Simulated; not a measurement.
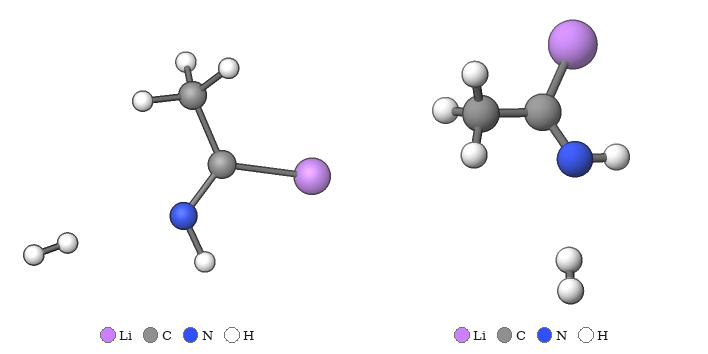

The same structure drawn twice, from different directions.

The geometry was computed by an optimisation with PBE0-D4/def2-TZVP. No frequency run is at hand to confirm it as a minimum.

Description:

Formula C2H6LiN. Judged by distances it falls into 2 fragments: C2H4LiN, H2. Coordination: 1 C trigonal planar; 1 C tetrahedral; 1 N bent.

Timing: the PBE0-D4/def2-TZVP run behind this (10 atoms in its input) took 47 s of wall time on 2 threads of Arm Neoverse V1. The host was shared with other jobs. The program was a development build.
